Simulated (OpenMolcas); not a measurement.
**C8H4Cr (Cr(CCH)4): a chain of runs**

Aim: a series of 13 runs (ROHF/ANO-RCC-MB, CASSCF(8,8)/ANO-RCC-VDZ, CASPT2(8,8)/ANO-RCC-VDZ, PC-NEVPT2(8,8)/ANO-RCC-VDZ, MC-PDFT[tBLYP](8,8)/ANO-RCC-VDZ, SC-NEVPT2(8,8)/ANO-RCC-VDZ) of C8H4Cr. 

The calculation is run with OpenMolcas 26.06.

1 further run of the same task is left out (it didn't finish).

### 1 Starting point

C8H4Cr has 13 atoms, charge 0, and is taken as a triplet. As SMILES, `C#[C][Cr]([C]#C)([C]#C)[C]#C`. Geometry: a GFN2-xTB relaxation, a rough one for these elements and not checked as a minimum.

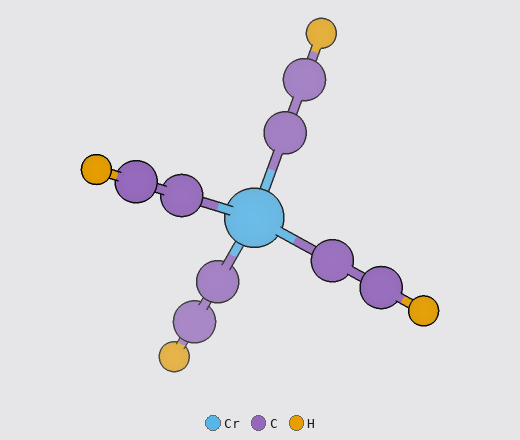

The structure, seen from a chosen angle (chromium blue, carbon purple, hydrogen amber).

### 2 The energy at ROHF/ANO-RCC-MB (DKH2) (run 1)

The input, input.xyz:

```xyz
13

Cr     0.002110    -0.000760    -0.004030
C      0.000210     0.001040     1.933550
C     -0.003570    -0.001580     3.145280
H     -0.010480    -0.002280     4.200690
C      1.829960    -0.000500    -0.647640
C      2.973510    -0.000420    -1.048420
H      3.970340     0.000340    -1.395190
C     -0.911570     1.582070    -0.649460
C     -1.481130     2.573790    -1.050330
H     -1.977170     3.437180    -1.400480
C     -0.915570    -1.581000    -0.648370
C     -1.488340    -2.572220    -1.045620
H     -1.988310    -3.435650    -1.389980
```

The input, step1.inp:

```
* C8H4Cr Hartree-Fock

&GATEWAY
 Coord
 input.xyz
 Basis
 ANO-RCC-MB
 Group
 NoSym

&SEWARD

&SCF
 UHF
 Spin
 3
 PrOrbitals
 0

&RASSCF
 FileOrb
 $Project.UnaOrb
 Spin
 3
 Nactel
 2 0 0
 Inactive
 37
 Ras2
 2
 OutOrbitals
 Canonical
 OrbListing
 Nothing
```

Command:

```sh
$ export MOLCAS_MEM=1860
$ pymolcas step1.inp > step1.log
```

The program printed, shortened:

```text
--- Start Module: gateway ---
[...]
--- Stop Module: gateway /rc=_RC_ALL_IS_WELL_ ---
[...]
      Basis functions           62
[...]
--- Start Module: scf ---
[...]
       Convergence after  29 Iterations
[...]
::    Total SCF energy                              -1354.2899794467
[...]
      Total spin, S                                     1.4600377163
[...]
--- Stop Module: scf /rc=_RC_ALL_IS_WELL_ ---
[...]
--- Start Module: rasscf ---
[...]
      Number of active orbitals                  2
[...]
      Spin quantum number                      1.0
[...]
      Active orbitals                            2
[...]
      Number of CSFs                             1
[...]
      Number of root(s) required                 1
[...]
      Convergence after 12 iterations
[...]
      printout of CI-coefficients larger than  0.05 for root  1
      energy=   -1354.255345
      conf/sym  11     Coeff  Weight
             1  uu   1.00000 1.00000
      Natural orbitals and occupation numbers for root  1
      sym 1:   1.000000   1.000000
      ************************************************************************************************************************
      *                                                    Final results                                                     *
[...]
::    RASSCF root number  1 Total energy:  -1354.25534453
[...]
      Total electronic charge=   76.000000
      Total            charge=   -0.000000
[...]
      Dipole Moment (debye):
      Origin of the operator (angstrom)=    0.0010   -0.0002   -0.0021
                   X=  1.7729E-03               Y= -9.7761E-03               Z=  1.1957E-02           Total=  1.5546E-02
      Quadrupole Moment (debye*angstrom):
[...]
--- Stop Module: rasscf /rc=_RC_ALL_IS_WELL_ ---
[...]
```

Run time: 23 s. Hardware: 1 thread of Arm Neoverse V2, shared host; peak memory 0.41 GiB.

### 3 The vertical excitations at CASSCF(8,8)/ANO-RCC-VDZ (DKH2, RICD fitting, 10 states averaged) (run 2)

input.xyz is that of step 2.

The input, step2.inp:

```
>>> EXPORT MOLCAS_PRINT=2

&GATEWAY
  Coord=input.xyz
  Basis=ANO-RCC-MB
  Group=NoSym

&SEWARD

&RASSCF
  FileOrb=$CurrDir/step1.RasOrb
  Alter=3
  1 27 35
  1 28 36
  1 29 37
  Spin=3
  Nactel=8 0 0
  Inactive=34
  Ras2=8
  CIRoot=10 10 1
  OrbListing=Nothing
>>> COPY $Project.RunFile RUNFIL1
>>> COPY $Project.RasOrb INPORB

&GATEWAY
  Coord=input.xyz
  Basis=ANO-RCC-VDZ
  Group=NoSym
  RICD

&SEWARD
>>> COPY $Project.RunFile RUNFIL2

&EXPBAS

&RASSCF
  FileOrb=$Project.ExpOrb
  Spin=3
  Nactel=8 0 0
  Inactive=34
  Ras2=8
  CIRoot=10 10 1
  OrbListing=Nothing
  OrbAppear=Compact
```

Command:

```sh
$ export MOLCAS_MEM=1860
$ pymolcas step2.inp > step2.log
```

The program printed:

```text
--- Start Module: gateway ---

                                              &GATEWAY

                       available to each process: 1.9 GB of memory, 1 thread

++    Symmetry information:
      ---------------------

                    Character Table for C1

                             E
                    a        1  x, y, xy, Rz, z, xz, Ry, yz, Rx, I
--

++    Basis set information:
      ----------------------

      Basis set label: CR.ANO-RCC...4S3P1D.

      Electronic valence basis set:
      ------------------
      Associated Effective Charge  24.000000 au
      Associated Actual Charge     24.000000 au
      Nuclear Model: Point charge

      Shell  nPrim  nBasis  Cartesian Spherical Contaminant
         s      21       4        X
         p      15       3        X
         d      10       1                 X

      Basis set label: C.ANO-RCC...2S1P.

      Electronic valence basis set:
      ------------------
      Associated Effective Charge   6.000000 au
      Associated Actual Charge      6.000000 au
      Nuclear Model: Point charge

      Shell  nPrim  nBasis  Cartesian Spherical Contaminant
         s      14       2        X
         p       9       1        X

      Basis set label: H.ANO-RCC...1S.

      Electronic valence basis set:
      ------------------
      Associated Effective Charge   1.000000 au
      Associated Actual Charge      1.000000 au
      Nuclear Model: Point charge

      Shell  nPrim  nBasis  Cartesian Spherical Contaminant
         s       8       1        X

      Basis set label: C.ANO-RCC...2S1P.

      Electronic valence basis set:
      ------------------
      Associated Effective Charge   6.000000 au
      Associated Actual Charge      6.000000 au
      Nuclear Model: Point charge

      Shell  nPrim  nBasis  Cartesian Spherical Contaminant
         s      14       2        X
         p       9       1        X

      Basis set label: H.ANO-RCC...1S.

      Electronic valence basis set:
      ------------------
      Associated Effective Charge   1.000000 au
      Associated Actual Charge      1.000000 au
      Nuclear Model: Point charge

      Shell  nPrim  nBasis  Cartesian Spherical Contaminant
         s       8       1        X

      Basis set label: C.ANO-RCC...2S1P.

      Electronic valence basis set:
      ------------------
      Associated Effective Charge   6.000000 au
      Associated Actual Charge      6.000000 au
      Nuclear Model: Point charge

      Shell  nPrim  nBasis  Cartesian Spherical Contaminant
         s      14       2        X
         p       9       1        X

      Basis set label: H.ANO-RCC...1S.

      Electronic valence basis set:
      ------------------
      Associated Effective Charge   1.000000 au
      Associated Actual Charge      1.000000 au
      Nuclear Model: Point charge

      Shell  nPrim  nBasis  Cartesian Spherical Contaminant
         s       8       1        X

      Basis set label: C.ANO-RCC...2S1P.

      Electronic valence basis set:
      ------------------
      Associated Effective Charge   6.000000 au
      Associated Actual Charge      6.000000 au
      Nuclear Model: Point charge

      Shell  nPrim  nBasis  Cartesian Spherical Contaminant
         s      14       2        X
         p       9       1        X

      Basis set label: H.ANO-RCC...1S.

      Electronic valence basis set:
      ------------------
      Associated Effective Charge   1.000000 au
      Associated Actual Charge      1.000000 au
      Nuclear Model: Point charge

      Shell  nPrim  nBasis  Cartesian Spherical Contaminant
         s       8       1        X
--

++    Molecular structure info:
      -------------------------

                    ************************************************
                    **** Cartesian Coordinates / bohr, angstrom ****
                    ************************************************

     Center  Label                x              y              z                     x              y              z
        1      CR1              0.003987      -0.001436      -0.007616              0.002110      -0.000760      -0.004030
        2      C2               0.000397       0.001965       3.653880              0.000210       0.001040       1.933550
        3      C3              -0.006746      -0.002986       5.943718             -0.003570      -0.001580       3.145280
[... 9 lines of this table left out ...]
       13      H13             -3.757361      -6.492438      -2.626682             -1.988310      -3.435650      -1.389980

                    ***************************************
                    *    InterNuclear Distances / bohr    *
                    ***************************************

               1 CR1           2 C2            3 C3            4 H4            5 C5            6 C6
    1 CR1      0.000000
    2 C2       3.661499        0.000000
    3 C3       5.951343        2.289854        0.000000
    4 H4       7.945805        4.284326        1.994479        0.000000
[... 8 lines of this table left out ...]
   13 H13      7.946090        9.784859       11.385598       12.949166        9.806661       11.422629

[... 191 lines left out ...]
      Convergence after 12 iterations
[... 12 lines left out ...]
      conf/sym  11111111     Coeff  Weight
[... 15 lines left out ...]
      printout of CI-coefficients larger than  0.05 for root  3
[... 9 lines left out ...]
      energy=   -1354.250157
[... 9 lines left out ...]
      conf/sym  11111111     Coeff  Weight
[... 15 lines left out ...]
      printout of CI-coefficients larger than  0.05 for root  7
[... 9 lines left out ...]
      energy=   -1354.155138
[... 9 lines left out ...]
      conf/sym  11111111     Coeff  Weight
[... 15 lines left out ...]
      Natural orbitals and occupation numbers for root  1
[... 11 lines left out ...]
      Natural orbitals and occupation numbers for root  5
[... 11 lines left out ...]
      Natural orbitals and occupation numbers for root  9
[... 13 lines left out ...]
      RASSCF energy for state 10                  -1354.15486691
[... 14 lines left out ...]
::    RASSCF root number  3 Total energy:  -1354.25019991
[... 3 lines left out ...]
::    RASSCF root number  7 Total energy:  -1354.22704098
[... 3 lines left out ...]
      Von Neumann Entropy (Root   1) =  1.62176
[... 242 lines left out ...]
      Von Neumann Entropy (Root   3) =  2.10824
[... 243 lines left out ...]
      Von Neumann Entropy (Root   5) =  1.94678
[... 243 lines left out ...]
      Von Neumann Entropy (Root   7) =  2.17424
[... 241 lines left out ...]
      Von Neumann Entropy (Root   9) =  1.51754
[... 241 lines left out ...]
      Natural orbitals for root   1 are written to the RASORB.1 file
[... 3 lines left out ...]
      Natural orbitals for root   5 are written to the RASORB.5 file
[... 3 lines left out ...]
      Natural orbitals for root   9 are written to the RASORB.9 file
[... 3 lines left out ...]
      Spin density orbitals for root   3 are written to the SPDORB.3 file
[... 3 lines left out ...]
      Spin density orbitals for root   7 are written to the SPDORB.7 file
[... 295 lines left out ...]
      Nuclear repulsion energy =  473.40728283
[... 86 lines left out ...]
      Note: transformation to natural orbitals
[... 11 lines left out ...]
      printout of CI-coefficients larger than  0.05 for root  2
[... 9 lines left out ...]
      energy=   -1354.562489
[... 9 lines left out ...]
      conf/sym  11111111     Coeff  Weight
[... 15 lines left out ...]
      printout of CI-coefficients larger than  0.05 for root  6
[... 9 lines left out ...]
      energy=   -1354.533589
[... 9 lines left out ...]
      conf/sym  11111111     Coeff  Weight
[... 15 lines left out ...]
      printout of CI-coefficients larger than  0.05 for root 10
[... 11 lines left out ...]
      Natural orbitals and occupation numbers for root  2
[... 11 lines left out ...]
      Natural orbitals and occupation numbers for root  6
[... 11 lines left out ...]
      Natural orbitals and occupation numbers for root 10
[... 20 lines left out ...]
      Final state energy(ies):
[... 5 lines left out ...]
::    RASSCF root number  4 Total energy:  -1354.56245831
[... 3 lines left out ...]
::    RASSCF root number  8 Total energy:  -1354.47457546
[... 36 lines left out ...]
      Dipole Moment (debye):
[... 242 lines left out ...]
      Dipole Moment (debye):
[... 239 lines left out ...]
      Dipole Moment (debye):
[... 240 lines left out ...]
      Dipole Moment (debye):
[... 238 lines left out ...]
      Dipole Moment (debye):
[... 77 lines left out ...]
      NBO located      0.999 non-bonded electrons on atom C9
      NBO located      0.991 non-bonded electrons on atom C11
      NBO located      0.999 non-bonded electrons on atom C12
      The remaining   25.291 electrons are to be considered as diffuse
--

--

      Von Neumann Entropy (Root  10) =  1.65181

      Mulliken population analysis for root number: 10
      -----------------------------------------------

++    Molecular charges:
      ------------------

      Mulliken charges per centre
      ---------------------------

                CR1     C2      C3      H4      C5      C6      H7      C8      C9      H10     C11     C12
      Total   22.3849  6.3570  6.2002  0.8723  6.3062  6.1980  0.8718  6.3256  6.1990  0.8719  6.3414  6.1995

      N-E      1.6151 -0.3570 -0.2002  0.1277 -0.3062 -0.1980  0.1282 -0.3256 -0.1990  0.1281 -0.3414 -0.1995

                H13
      Total    0.8721

      N-E      0.1279

      Total electronic charge=   76.000000

      Total            charge=   -0.000000
--

      Expectation values of various properties for root number: 10
      -----------------------------------------------------------

++    Molecular properties:
      ---------------------

      Charge (e):
                      =   -0.0000
      Dipole Moment (debye):
      Origin of the operator (angstrom)=    0.0010   -0.0002   -0.0021
                   X=  1.7824E-01               Y=  8.0291E-02               Z= -2.0682E-01           Total=  2.8459E-01
      Quadrupole Moment (debye*angstrom):
      Origin of the operator (angstrom)=    0.0010   -0.0002   -0.0021
                  XX= -5.6140E+01              XY= -6.0585E-02              XZ= -2.0055E-01              YY= -5.6446E+01
                  YZ= -1.1097E-01              ZZ= -5.6890E+01
      In traceless form (debye*angstrom)
                  XX=  5.2803E-01              XY= -9.0877E-02              XZ= -3.0082E-01              YY=  6.8739E-02
                  YZ= -1.6646E-01              ZZ= -5.9677E-01
--

      Mulliken spin population analysis for root number: 10
      ---------------------------------------------------

++    Molecular charges:
      ------------------

      Mulliken spin population per centre
      ---------------------------

                CR1     C2      C3      H4      C5      C6      H7      C8      C9      H10     C11     C12
      Total    1.6273  0.0884  0.0239  0.0010  0.0481  0.0227  0.0005  0.0640  0.0231  0.0007  0.0757  0.0236

                H13
      Total    0.0008

      Total electronic spin=    2.000000
--

      LoProp population analysis for root number: 10
      -----------------------------------------------

++    LoProp analysis:
      ----------------

++    Static properties:
      ------------------

      LoProp Charges per center

                   CR1      C2       C3       H4       C5       C6       H7       C8       C9       H10
      Nuclear     24.0000   6.0000   6.0000   1.0000   6.0000   6.0000   1.0000   6.0000   6.0000   1.0000
      Electronic -22.2149  -6.5344  -6.1080  -0.8336  -6.4723  -6.1090  -0.8330  -6.4962  -6.1086  -0.8332

      Total        1.7851  -0.5344  -0.1080   0.1664  -0.4723  -0.1090   0.1670  -0.4962  -0.1086   0.1668

                   C11      C12      H13
      Nuclear      6.0000   6.0000   1.0000
      Electronic  -6.5151  -6.1083  -0.8334

      Total       -0.5151  -0.1083   0.1666
--

      Natural Bond Order analysis for root number: 10

++    Natural Bond Order analysis
      ---------------------------
      Based on LoProp computed density
      -------------------------------------------------------------------------------------
      Atom A       Atom B       Bond Order
      -------------------------------------------------------------------------------------
      NBO located      0.928 non-bonded electrons on atom CR1
      NBO located      1.014 non-bonded electrons on atom CR1
      NBO located      1.008 non-bonded electrons on atom CR1
      NBO located      0.996 non-bonded electrons on atom CR1
      NBO located      1.001 non-bonded electrons on atom CR1
      NBO located      1.000 non-bonded electrons on atom CR1
      NBO located      1.000 non-bonded electrons on atom CR1
      NBO located      1.000 non-bonded electrons on atom CR1
      NBO located      1.000 non-bonded electrons on atom CR1
      NBO located      0.990 non-bonded electrons on atom C2
      NBO located      0.999 non-bonded electrons on atom C3
      NBO located      1.015 non-bonded electrons on atom C5
      NBO located      0.985 non-bonded electrons on atom C5
      NBO located      0.999 non-bonded electrons on atom C6
      NBO located      0.991 non-bonded electrons on atom C8
      NBO located      0.999 non-bonded electrons on atom C9
      NBO located      0.993 non-bonded electrons on atom C11
      NBO located      0.999 non-bonded electrons on atom C12
      The remaining   26.202 electrons are to be considered as diffuse
--

--

      Average orbitals are written to the RASORB file
      Natural orbitals for root   1 are written to the RASORB.1 file
      Natural orbitals for root   2 are written to the RASORB.2 file
      Natural orbitals for root   3 are written to the RASORB.3 file
      Natural orbitals for root   4 are written to the RASORB.4 file
      Natural orbitals for root   5 are written to the RASORB.5 file
      Natural orbitals for root   6 are written to the RASORB.6 file
      Natural orbitals for root   7 are written to the RASORB.7 file
      Natural orbitals for root   8 are written to the RASORB.8 file
      Natural orbitals for root   9 are written to the RASORB.9 file
      Natural orbitals for root  10 are written to the RASORB.10 file
      Spin density orbitals for root   1 are written to the SPDORB.1 file
      Spin density orbitals for root   2 are written to the SPDORB.2 file
      Spin density orbitals for root   3 are written to the SPDORB.3 file
      Spin density orbitals for root   4 are written to the SPDORB.4 file
      Spin density orbitals for root   5 are written to the SPDORB.5 file
      Spin density orbitals for root   6 are written to the SPDORB.6 file
      Spin density orbitals for root   7 are written to the SPDORB.7 file
      Spin density orbitals for root   8 are written to the SPDORB.8 file
      Spin density orbitals for root   9 are written to the SPDORB.9 file
      Spin density orbitals for root  10 are written to the SPDORB.10 file

--- Stop Module: rasscf /rc=_RC_ALL_IS_WELL_ ---
           step2.rasscf.molden.7 step2.rasscf.molden.8 step2.rasscf.molden.9 step2.rasscf.molden.10 step2.LoProp.molden step2.RasOrb step2.RasOrb.1 step2.RasOrb.2 step2.RasOrb.3
           step2.RasOrb.4 step2.RasOrb.5 step2.RasOrb.6 step2.RasOrb.7 step2.RasOrb.8 step2.RasOrb.9 step2.RasOrb.10 step2.rasscf.h5 step2.SpdOrb.1 step2.SpdOrb.2 step2.SpdOrb.3
           step2.SpdOrb.4 step2.SpdOrb.5 step2.SpdOrb.6 step2.SpdOrb.7 step2.SpdOrb.8 step2.SpdOrb.9 step2.SpdOrb.10 xmldump
--- Module rasscf spent 12 seconds ---

.##################.
.# Happy landing! #.
.##################.

    Timing: Wall=42.43 User=39.80 System=2.52
```

Wall time 43 s (1 thread of Arm Neoverse V2, shared host); peak memory 0.41 GiB.

The roots found:

```
excited state  energy (eV)
            1        2.088
            2        2.093
            3        2.094
            4        2.869
            5        2.876
            6        2.880
            7        4.485
            8        4.486
            9        4.491
```

Runs 3 to 6 aren't shown in full; the table further down has their settings and results.

### 4 The singlet: the energy at CASPT2(8,8)/ANO-RCC-VDZ (DKH2, RICD fitting, ipea shift 0.25 Eh, pt2 variant SS) (run 7)

input.xyz is that of step 3.

The input, step7.input:

```
>>> EXPORT MOLCAS_PRINT=2
&GATEWAY
Coord=input.xyz
Basis=ANO-RCC-VDZ
Group=NoSym
RICD
&SEWARD
&RASSCF
FileOrb=$CurrDir/step2.RasOrb
Spin=1
Nactel=8 0 0
Inactive=34
Ras2=8
OrbListing=Nothing
OrbAppear=Compact
&CASPT2
Imaginary=0.1
```

Command:

```sh
$ export MOLCAS_MEM=1860
$ pymolcas step7.input > step7.log
```

The program printed, shortened:

```text
--- Start Module: gateway ---
[...]
--- Stop Module: gateway /rc=_RC_ALL_IS_WELL_ ---
[...]
      Basis functions          107
[...]
--- Start Module: rasscf ---
[...]
      Number of active orbitals                  8
[...]
      Spin quantum number                      0.0
[...]
      Active orbitals                            8
[...]
      Number of CSFs                          1764
[...]
      Number of root(s) required                 1
[...]
      Convergence after 16 iterations
[...]
      printout of CI-coefficients larger than  0.05 for root  1
      energy=   -1354.581457
      conf/sym  11111111     Coeff  Weight
             1  22220000   0.67638 0.45750
             2  222ud000   0.06269 0.00393
            17  u222000d  -0.05397 0.00291
            18  22202000  -0.67458 0.45506
            60  22020200  -0.05645 0.00319
            72  2ud20ud0  -0.06177 0.00382
[...]
      Natural orbitals and occupation numbers for root  1
      sym 1:   1.945061   1.945457   1.949527   0.999983   0.994697   0.050447   0.057073   0.057757
      ************************************************************************************************************************
      *                                                    Final results                                                     *
[...]
::    RASSCF root number  1 Total energy:  -1354.58145679
[...]
      Total electronic charge=   76.000000
      Total            charge=   -0.000000
[...]
      Dipole Moment (debye):
      Origin of the operator (angstrom)=    0.0010   -0.0002   -0.0021
                   X= -1.5881E-03               Y= -9.6241E-03               Z=  2.0655E-02           Total=  2.2842E-02
      Quadrupole Moment (debye*angstrom):
[...]
--- Stop Module: rasscf /rc=_RC_ALL_IS_WELL_ ---
[...]
--- Start Module: caspt2 ---
[...]
      E2 (Variational):          -1.0064968849
      Total energy:           -1355.5879536777
[...]
      Reference weight:           0.67418
[...]
::    CASPT2 Root  1     Total energy:  -1355.58795368
[...]
--- Stop Module: caspt2 /rc=_RC_ALL_IS_WELL_ ---
[...]
```

Wall time 20 s (1 thread of Arm Neoverse V2, shared host); peak memory 0.16 GiB.

Runs 8 to 12 aren't shown in full; the table further down has their settings and results.

[end of part 1 of 2]
